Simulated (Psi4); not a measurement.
# CH3F3Si (SMILES C[Si](F)(F)F) at DSD-PBEP86/6-31G(d) (density fitting for correlation, spherical functions)

Aim: the energy change on altering one bond length of CH3F3Si at DSD-PBEP86/6-31G* (density fitting for correlation, spherical functions), from 2 runs. 

The calculation is run with Psi4 1.11.

1 further run of the same task is left out (set aside as unsound or not needed).

**1. The system as given**

CH3F3Si: 8 atoms, total charge 0, spin state singlet. SMILES: `C[Si](F)(F)F`. The shape is that of a PBE0-D4/def2-TZVP optimisation.

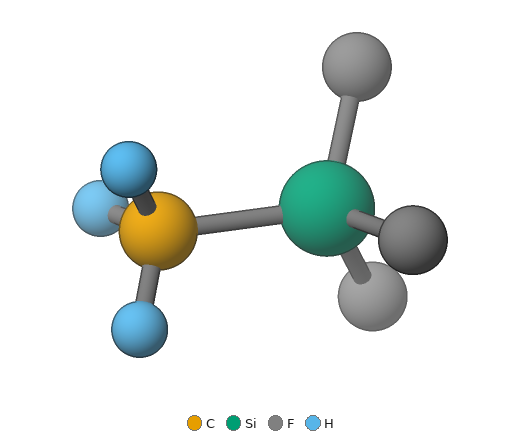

Viewed from a chosen angle; carbon amber, silicon teal, fluorine grey, hydrogen blue.

**2. A single-point energy at DSD-PBEP86/6-31G(d) (density fitting for correlation, spherical functions)**

ch3f3si.py reads:

```python
import psi4

psi4.set_memory('1600 MB')
psi4.set_num_threads(1)
psi4.core.set_output_file('output.dat', False)

m = psi4.geometry("""
0 1
C
Si 1 1.827746
F 2 1.578835 1 111.75967
F 2 1.578877 3 107.09199 1 -122.69471
F 2 1.578799 3 107.09501 4 -114.60457
H 1 1.091836 2 110.50576 5 179.89983
H 1 1.091818 6 108.41558 2 -121.23316
H 1 1.091775 7 108.42554 6 117.51919
symmetry c1
no_reorient
no_com
""")

options = {'puream': True, 'e_convergence': 1e-09, 'd_convergence': 1e-08, 'scf_type': 'pk', 'dft_radial_points': 99, 'dft_spherical_points': 590, 'num_frozen_docc': 9}
psi4.set_options(options)

e_tot, wfn = psi4.energy("dsd-pbep86/6-31G*", molecule=m, return_wfn=True)
print(f'dsd-pbep86/6-31G* energy: {e_tot:.10f} Eh')
```

Run with:

```
$ python ch3f3si.py
```

output.dat:

```text
[...]
  Running in c1 symmetry.
[...]
  Nuclear repulsion =  263.834405168248509
[...]
  Multiplicity = 1
[...]
  Nalpha       = 25
  Nbeta        = 25
[...]
    Number of basis functions: 80
[...]
   @RKS iter   1:  -627.73681895830111   -8.26732e-01   7.02360e-03 DIIS/ADIIS
[...]
   @RKS iter  10:  -627.86170100518689   -2.04636e-12   3.07592e-09 DIIS
[...]
    Orbital Energies [Eh]
    ---------------------
    Doubly Occupied:
       1A    -67.952105     2A    -25.744735     3A    -25.744722
       4A    -25.744702     5A    -10.865998     6A     -5.935274
       7A     -4.127619     8A     -4.127618     9A     -4.124485
      10A     -1.489544    11A     -1.460508    12A     -1.460482
      13A     -0.902822    14A     -0.730896    15A     -0.660090
      16A     -0.660079    17A     -0.632575    18A     -0.606293
      19A     -0.606288    20A     -0.582895    21A     -0.582881
      22A     -0.563215    23A     -0.532526    24A     -0.532494
      25A     -0.469514
[...]
  @RKS Final Energy:  -627.86170100518689
   => Energetics <=
    Nuclear Repulsion Energy =            263.8344051682485087
    One-Electron Energy =               -1397.7528776315234609
    Two-Electron Energy =                 522.8444927551347519
    DFT Exchange-Correlation Energy =     -16.7877212970466019
    Empirical Dispersion Energy =           0.0000000000000000
    VV10 Nonlocal Energy =                  0.0000000000000000
    Total Energy =                       -627.8617010051868874
[...]
 Multipole Moments:
 ------------------------------------------------------------------------------------
     Multipole            Electronic (a.u.)      Nuclear  (a.u.)        Total (a.u.)
 ------------------------------------------------------------------------------------
 L = 1.  Multiply by 2.5417464519 to convert [e a0] to [Debye]
 Dipole X            :          0.0000187           -0.0002503           -0.0002315
 Dipole Y            :          0.0001824           -0.0002747           -0.0000923
 Dipole Z            :          6.9126880           -7.8720238           -0.9593358
 Magnitude           :                                                    0.9593358
[...]
```

On the terminal:

```text
dsd-pbep86/6-31G* energy: -628.2390793403 Eh
```

It took 23 s on 1 thread of Intel Xeon Platinum 8259CL at 2.50GHz (Skylake/Cascade Lake), shared host; peak memory 1.1 GiB.

**3. The distorted shape**

job.json reads:

```json
{
 "schema_name": "qcschema_input",
 "schema_version": 1,
 "molecule": {
  "schema_name": "qcschema_molecule",
  "schema_version": 2,
  "symbols": ["C", "Si", "F", "F", "F", "H", "H", "H"],
  "geometry": [-3.44266148, 0.69590865, 0.02933044, -0.59276551, 1.30855786, -1.82335705, 3.72918553, -1.03405814, 0.33863892, -0.84485498, 0.27960199, -4.61259281, -0.00468274, 4.22723986, -2.01497528, -3.81474855, -1.33082262, 0.13421024, -3.22534298, 1.41891787, 1.94948115, -5.07632971, 1.61507144, -0.83257365],
  "molecular_charge": 0,
  "molecular_multiplicity": 1,
  "fix_symmetry": "c1"
 },
 "driver": "energy",
 "model": {
  "method": "dsd-pbep86",
  "basis": "6-31G*"
 },
 "keywords": {
  "puream": true,
  "e_convergence": 1e-09,
  "d_convergence": 1e-08,
  "scf_type": "pk",
  "dft_radial_points": 99,
  "dft_spherical_points": 590,
  "num_frozen_docc": 9
 }
}
```

Run with:

```
$ psi4 --qcschema job.json -n 1 --memory 1600MB
```

stdout:

```text
[...]
  Running in c1 symmetry.
[...]
  Nuclear repulsion =  231.088403593242106
[...]
  Multiplicity = 1
[...]
  Nalpha       = 25
  Nbeta        = 25
[...]
    Number of basis functions: 80
[...]
   @RKS iter   1:  -627.40404767970870   -1.01422e+00   8.84856e-03 ADIIS/DIIS
[...]
   @RKS iter  14:  -627.63155497736136    0.00000e+00   6.07293e-09 DIIS
[...]
    Orbital Energies [Eh]
    ---------------------
    Doubly Occupied:
       1A    -68.040647     2A    -25.802739     3A    -25.802708
       4A    -25.578336     5A    -10.921035     6A     -6.019405
       7A     -4.211160     8A     -4.210603     9A     -4.207712
      10A     -1.533453    11A     -1.513464    12A     -1.225617
      13A     -0.951174    14A     -0.765813    15A     -0.701221
      16A     -0.673225    17A     -0.667654    18A     -0.639489
      19A     -0.626567    20A     -0.584859    21A     -0.577469
      22A     -0.538264    23A     -0.395632    24A     -0.395503
      25A     -0.361563
[...]
  @RKS Final Energy:  -627.63155497736136
   => Energetics <=
    Nuclear Repulsion Energy =            231.0884035932421057
    One-Electron Energy =               -1331.6270747337985085
    Two-Electron Energy =                 489.6410855708874124
    DFT Exchange-Correlation Energy =     -16.7339694076925092
    Empirical Dispersion Energy =           0.0000000000000000
    VV10 Nonlocal Energy =                  0.0000000000000000
    Total Energy =                       -627.6315549773613611
[...]
 Multipole Moments:
 ------------------------------------------------------------------------------------
     Multipole            Electronic (a.u.)      Nuclear  (a.u.)        Total (a.u.)
 ------------------------------------------------------------------------------------
 L = 1.  Multiply by 2.5417464519 to convert [e a0] to [Debye]
 Dipole X            :          4.7868086           -7.4548303           -2.6680217
 Dipole Y            :          1.5875401           -0.8760752            0.7114649
 Dipole Z            :         -3.9605519            3.7427778           -0.2177741
 Magnitude           :                                                    2.7698281
[...]
```

The result, in JSON:

```text
{
 "driver": "energy",
 "model": {
  "method": "dsd-pbep86",
  "basis": "6-31G*"
 },
 "success": true,
 "return_result": -628.0310173608626,
 "properties": {
  "calcinfo_nbasis": 80,
  "calcinfo_nmo": 80,
  "calcinfo_nalpha": 25,
  "calcinfo_nbeta": 25,
  "calcinfo_natom": 8,
  "nuclear_repulsion_energy": 231.0884035932421,
  "return_energy": -628.0310173608626,
  "scf_one_electron_energy": -1331.6270747337985,
  "scf_two_electron_energy": 489.6410855708874,
  "scf_xc_energy": -16.73396940769251,
  "scf_dipole_moment": [-2.6680216847687204, 0.7114648550218468, -0.21777411912714317],
  "scf_total_energy": -627.6315549773614,
  "scf_iterations": 14
 }
}
```

It took 25 s on 1 thread of Intel Xeon Platinum 8259CL at 2.50GHz (Skylake/Cascade Lake), shared host; peak memory 1.1 GiB.

**4. Results**

Level: DSD-PBEP86/6-31G* (density fitting for correlation, spherical functions), 9 core orbitals frozen.

```
                                                          quantity          value
                                         first shape: total energy  -628.23908 Eh
                    first shape: HOMO energy (SCF part's orbitals)      -12.78 eV
                    first shape: LUMO energy (SCF part's orbitals)        3.74 eV
                  first shape: HOMO–LUMO gap (SCF part's orbitals)       16.52 eV
                                     distorted shape: total energy  -628.03102 Eh
                distorted shape: HOMO energy (SCF part's orbitals)       -9.84 eV
                distorted shape: LUMO energy (SCF part's orbitals)       -1.68 eV
              distorted shape: HOMO–LUMO gap (SCF part's orbitals)        8.16 eV
energy change with the Si2–F3 bond stretched from 1.579 to 2.842 Å       5.662 eV
```

With the Si2–F3 bond stretched from 1.579 to 2.842 Å the energy rises by 5.66 eV (546 kJ/mol). The first shape isn't relaxed at this level, so the change isn't measured from a minimum. A restricted reference can't describe the breaking bond well at this length.
